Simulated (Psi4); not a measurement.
# SiS (SMILES [Si-]#[S+]): FNO-CCSD(T)/cc-pVDZ (occ tolerance 0.0003, sweep point 2)

What is the energy change on altering one bond length of SiS at FNO-CCSD(T)/cc-pVDZ (occ tolerance 0.0003, sweep point 2)? 

The results are computed with Psi4 1.11.

## (1) Starting point

The species is SiS (2 atoms), meant as a singlet with charge 0. As SMILES, `[Si-]#[S+]`. Geometry: the measured bond length.

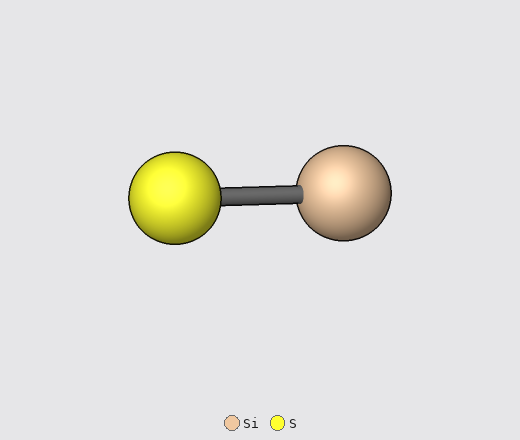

Viewed from a chosen angle; silicon light orange, sulfur yellow.

## (2) The energy at FNO-CCSD(T)/cc-pVDZ (occ tolerance 0.0003, sweep point 2)

calc.inp

```
memory 1.6 GB

molecule {
  Si     0.000000     0.000000     0.000000
  S      0.000000     0.000000     1.929321
  symmetry c1
}

set globals {
  basis cc-pVDZ
  puream true
  scf_type pk
  num_frozen_docc 10
  occ_tolerance 0.0003
}

energy("fno-ccsd(t)")
```

Command:

```
psi4 -n 1 calc.inp calc.out
```

calc.out:

```text
Psi4 1.11 release

   => Loading Basis Set <=

    Name: CC-PVDZ
    Role: ORBITAL
    Keyword: BASIS

         ---------------------------------------------------------
                                   SCF
                              RHF Reference
                        1 Threads,   1525 MiB Core
         ---------------------------------------------------------

  ==> Geometry <==

    Molecular point group: c1
    Full point group: C_inf_v

    Geometry (in Angstrom), charge = 0, multiplicity = 1:

       Center              X                  Y                   Z               Mass
    ------------   -----------------  -----------------  -----------------  -----------------
         SI           0.000000000000     0.000000000000    -1.028947783742    27.976926534650
         S            0.000000000000     0.000000000000     0.900373216258    31.972071174400

  Running in c1 symmetry.

  Rotational constants: A = ************  B =      0.30353  C =      0.30353 [cm^-1]
  Rotational constants: A = ************  B =   9099.53855  C =   9099.53855 [MHz]
  Nuclear repulsion =   61.439073741528752

  Charge       = 0
  Multiplicity = 1
  Electrons    = 30
  Nalpha       = 15
  Nbeta        = 15

  ==> Algorithm <==

  SCF Algorithm Type is PK.
  DIIS enabled.
  MOM disabled.
  Fractional occupation disabled.
  Guess Type is SAD.
  Energy threshold   = 1.00e-08
  Density threshold  = 1.00e-08
  Integral threshold = 1.00e-12

  ==> Primary Basis <==

  Basis Set: CC-PVDZ
    Blend: CC-PVDZ
    Number of shells: 16
    Number of basis functions: 36
    Number of Cartesian functions: 38
    Spherical Harmonics?: true
    Max angular momentum: 2

  ==> Integral Setup <==

  Using in-core PK algorithm.
   Calculation information:
      Number of atoms:                   2
      Number of AO shells:              16
      Number of primitives:            100
      Number of atomic orbitals:        38
      Number of basis functions:        36

      Integral cutoff                 1.00e-12
      Number of threads:                 1

  Performing in-core PK
  Using 444222 doubles for integral storage.
  We computed 9316 shell quartets total.
  Whereas there are 9316 unique shell quartets.

  ==> DiskJK: Disk-Based J/K Matrices <==

    J tasked:                  Yes
    K tasked:                  Yes
    wK tasked:                  No
    Memory [MiB]:             1144
    Schwarz Cutoff:          1E-12

  Minimum eigenvalue in the overlap matrix is 1.6985031393E-02.
  Reciprocal condition number of the overlap matrix is 5.6891259421E-03.
    Using symmetric orthogonalization.

  ==> Pre-Iterations <==

  SCF Guess: Superposition of Atomic Densities via on-the-fly atomic UHF (no occupation information).

   -------------------------
    Irrep   Nso     Nmo
   -------------------------
     A         36      36
   -------------------------
    Total      36      36
   -------------------------

  ==> Iterations <==

                        Total Energy        Delta E     RMS |[F,P]|

   @RHF iter SAD:  -685.89999850388313   -6.85900e+02   0.00000e+00
   @RHF iter   1:  -686.45263006804987   -5.52632e-01   5.47360e-03 DIIS/ADIIS
   @RHF iter   2:  -686.46790022296921   -1.52702e-02   3.70205e-03 DIIS/ADIIS
   @RHF iter   3:  -686.48064584767485   -1.27456e-02   3.05850e-04 DIIS/ADIIS
   @RHF iter   4:  -686.48077432468756   -1.28477e-04   6.09320e-05 DIIS
   @RHF iter   5:  -686.48078133745150   -7.01276e-06   1.99158e-05 DIIS
   @RHF iter   6:  -686.48078214588338   -8.08432e-07   6.80504e-06 DIIS
   @RHF iter   7:  -686.48078227714370   -1.31260e-07   1.42068e-06 DIIS
   @RHF iter   8:  -686.48078228315285   -6.00915e-09   1.64825e-07 DIIS
   @RHF iter   9:  -686.48078228321151   -5.86624e-11   1.07579e-08 DIIS
   @RHF iter  10:  -686.48078228321208   -5.68434e-13   1.41013e-09 DIIS
  Energy and wave function converged.

  ==> Post-Iterations <==

    Orbital Energies [Eh]
    ---------------------

    Doubly Occupied:

       1A    -91.937525     2A    -68.841004     3A     -8.942562
       4A     -6.623275     5A     -6.621589     6A     -6.621589
       7A     -6.186359     8A     -4.287148     9A     -4.287075
      10A     -4.287075    11A     -0.943829    12A     -0.572973
      13A     -0.387845    14A     -0.387289    15A     -0.387289

    Virtual:

      16A      0.031909    17A      0.031909    18A      0.174219
      19A      0.357920    20A      0.434301    21A      0.434301
      22A      0.451410    23A      0.510842    24A      0.510842
      25A      0.537841    26A      0.537841    27A      0.566526
      28A      0.744706    29A      0.744706    30A      0.861876
      31A      0.872097    32A      0.872097    33A      1.003125
      34A      1.071100    35A      1.071100    36A      1.454578

    Final Occupation by Irrep:
              A
    DOCC [    15 ]
    NA   [    15 ]
    NB   [    15 ]

  @RHF Final Energy:  -686.48078228321208

   => Energetics <=

    Nuclear Repulsion Energy =             61.4390737415287518
    One-Electron Energy =               -1073.2108596628963824
    Two-Electron Energy =                 325.2910036381556438
    Total Energy =                       -686.4807822832119655

Computation Completed

Properties will be evaluated at   0.000000,   0.000000,   0.000000 [a0]

Properties computed using the SCF density matrix

 Multipole Moments:

 ------------------------------------------------------------------------------------
     Multipole            Electronic (a.u.)      Nuclear  (a.u.)        Total (a.u.)
 ------------------------------------------------------------------------------------

 L = 1.  Multiply by 2.5417464519 to convert [e a0] to [Debye]
 Dipole X            :          0.0000000            0.0000000            0.0000000
 Dipole Y            :          0.0000000            0.0000000            0.0000000
 Dipole Z            :         -0.8821235            0.0013275           -0.8807960
 Magnitude           :                                                    0.8807960

 ------------------------------------------------------------------------------------

	total time  =          2 seconds =       0.03 minutes
 MINTS: Wrapper to libmints.

   Calculation information:
      Number of threads:                 1
      Number of atoms:                   2
      Number of AO shells:              16
      Number of SO shells:              16
      Number of primitives:            100
      Number of atomic orbitals:        38
      Number of basis functions:        36

      Number of irreps:                  1
      Integral cutoff                 1.00e-12
      Number of functions per irrep: [  36 ]

 OEINTS: Overlap, kinetic, potential, dipole, and quadrupole integrals
         stored in file 35.

      Computing two-electron integrals...done
      Computed 52649 non-zero two-electron integrals.
        Stored in file 33.

        *******************************************************
        *                                                     *
        *               Frozen Natural Orbitals               *
        *                                                     *
        *******************************************************

        ==> Transform (OV|OV) integrals <==

	Presorting SO-basis two-electron integrals.
	Sorting File: SO Ints (nn|nn) nbuckets = 1
	Constructing frozen core operators
	Starting first half-transformation.
	Sorting half-transformed integrals.
	First half integral transformation complete.
	Starting second half-transformation.
	Two-electron integral transformation complete.

        ==> Build MP2 amplitudes, OPDM, and NOs <==

        OS MP2 correlation energy:            -0.152028176775
        SS MP2 correlation energy:            -0.051344818580
        MP2 correlation energy:               -0.203372995355
      * MP2 total energy:                   -686.684155278567

        Cutoff for significant NO occupancy: 3.000e-04

        No. virtuals per irrep (original):  [  21 ]
        No. virtuals per irrep (truncated): [  20 ]

        Retaining 20 of 21 virtual orbitals.

	total time  =          0 seconds =       0.00 minutes

        ==> Transform all two-electron integrals <==

	Presorting SO-basis two-electron integrals.
	Sorting File: SO Ints (nn|nn) nbuckets = 1
	Constructing frozen core operators
	Starting first half-transformation.
	Sorting half-transformed integrals.
	First half integral transformation complete.
	Starting second half-transformation.
	Two-electron integral transformation complete.

	total time  =          0 seconds =       0.00 minutes

        **********************************************************
        *                                                        *
        *                   CCSD Integral Sort                   *
        *                                                        *
        **********************************************************

        CC integral sort will use                      2.02 mb

        Number of (ab|cd) temporary files:                2
        Number of (ab|ci) temporary files:                3
        Starting temporary file number:                 270

        Initial sort........done.

        Sort (IJ|KL)........done.
        Sort (IJ|KA) 1/2....done.
        Sort (IJ|KA) 2/2....done.
        Sort (IA|JB)........done.
        Sort (IJ|AB)........done.
        Sort (IA|BC) 1/3....done.
        Sort (IA|BC) 2/3....done.
        Sort (IA|BC) 3/3....done.
        Sort (AB|CD) 1/2....done.
        Sort (AB|CD) 2/2....done.

	total time  =          0 seconds =       0.00 minutes

        *****************************************************
        *                                                   *
        *                       CCSD                        *
        *                                                   *
        *****************************************************

  ==> Input parameters <==

        Freeze core orbitals?                 yes
        Use frozen natural orbitals?          yes
        r_convergence:                  1.000e-07
        e_convergence:                  1.000e-06
        Number of DIIS vectors:                 8
        Number of frozen core orbitals:        10
        Number of active occupied orbitals:     5
        Number of active virtual orbitals:     20
        Number of frozen virtual orbitals:      1

  ==> Memory <==

        available memory =                           1525.88 mb
        minimum memory requirements for CCSD =          0.24 mb
        (T) algorithm:                                  0.18 mb (low-memory)
        memory requirements for CCSD(T) =               0.18 mb

  ==> Define tiling <==

        v(ab,cd) diagrams will be evaluated in   1 blocks.
        v(ab,ci) diagrams will be evaluated in   1 blocks over ov2.
        v(ab,ci) diagrams will be evaluated in   1 blocks over ov.

  Allocate cpu memory (     0.57 mb).....done.
  Initialize cpu memory..................done.

  ==> MP4(SDQ) <==

        1st-order doubles amplitudes...............done.
        MP2 energy.................................done.
        MP3 energy.................................done.
        2nd-order singles and doubles amplitudes...done.
        MP4(SD)....................................done.
        MP4(Q).....................................done.

  Begin singles and doubles coupled cluster iterations

   Iter  DIIS          Energy       d(Energy)          |d(T)|     time
      0   0 1   -0.2222214221   -0.2222214221    0.0222117733        0
      1   1 1   -0.2234529967   -0.0012315747    0.0123966819        0
      2   2 1   -0.2245998486   -0.0011468519    0.0060224023        0
      3   3 1   -0.2248248122   -0.0002249636    0.0029752908        0
      4   4 1   -0.2247709644    0.0000538478    0.0006495274        0
      5   5 1   -0.2247616517    0.0000093126    0.0001160413        0
      6   6 1   -0.2247653016   -0.0000036499    0.0000379746        0
      7   7 1   -0.2247655774   -0.0000002758    0.0000076441        0
      8   8 1   -0.2247652652    0.0000003122    0.0000023754        0
      9   8 2   -0.2247652897   -0.0000000245    0.0000005331        0
     10   8 3   -0.2247652870    0.0000000027    0.0000001731        0
     11   8 4   -0.2247652899   -0.0000000029    0.0000000397        0

  CCSD iterations converged!

        T1 diagnostic:                         0.024689679806
        D1 diagnostic:                         0.051988464513

        OS MP2 FNO correction:                -0.000380103643
        SS MP2 FNO correction:                -0.000086907749
        MP2 FNO correction:                   -0.000467011392

        OS MP2 correlation energy:            -0.152028176775
        SS MP2 correlation energy:            -0.051344818580
        MP2 correlation energy:               -0.203372995355
      * MP2 total energy:                   -686.684155278567

        OS MP2.5 correlation energy:          -0.161987478241
        SS MP2.5 correlation energy:          -0.050376691652
        MP2.5 correlation energy:             -0.212364169893
      * MP2.5 total energy:                 -686.693146453105

        OS MP3 correlation energy:            -0.171946779707
        SS MP3 correlation energy:            -0.049408564724
        MP3 correlation energy:               -0.221355344432
      * MP3 total energy:                   -686.702137627644

        OS MP4(SDQ) correlation energy:       -0.177234581727
        SS MP4(SDQ) correlation energy:       -0.044450779191
        MP4(SDQ) correlation energy:          -0.225264631098
      * MP4(SDQ) total energy:              -686.706046914310

        OS CCSD correlation energy:           -0.178228424143
        SS CCSD correlation energy:           -0.047003877187
        CCSD correlation energy:              -0.225232301330
      * CCSD total energy:                  -686.706014584542

  Total time for CCSD iterations:        0.03 s (user)
                                         0.04 s (system)
                                            0 s (total)

  Time per iteration:                    0.00 s (user)
                                         0.00 s (system)
                                         0.00 s (total)

	total time  =          0 seconds =       0.00 minutes

        ==> Resort (ov|vv) integrals for low-memory (T) computation <==

        *******************************************************
        *                                                     *
        *                      CCSD(T)                        *
        *                                                     *
        *******************************************************

        Using low-memory algorithm.

        num_threads:                      1
        available memory:        1525.88 mb
        memory requirements:        0.18 mb

        Number of abc combinations: 1540

        Computing (T) correction...

        % complete  total time
              10.0         0 s
              20.0         0 s
              30.0         0 s
              40.0         0 s
              50.0         0 s
              60.0         0 s
              70.0         0 s
              80.0         0 s
              90.0         0 s

        (T) energy                            -0.010712977344

        CCSD(T) correlation energy            -0.235945278674
      * CCSD(T) total energy                -686.716727561886

	total time  =          0 seconds =       0.00 minutes

    Psi4 run time: 0:00:03.52
```

Wall time 4.5 s (1 thread of Intel Xeon 6975P-C (Granite Rapids), shared host); peak memory 0.27 GiB.

(Part 1 of 2 ends here.)
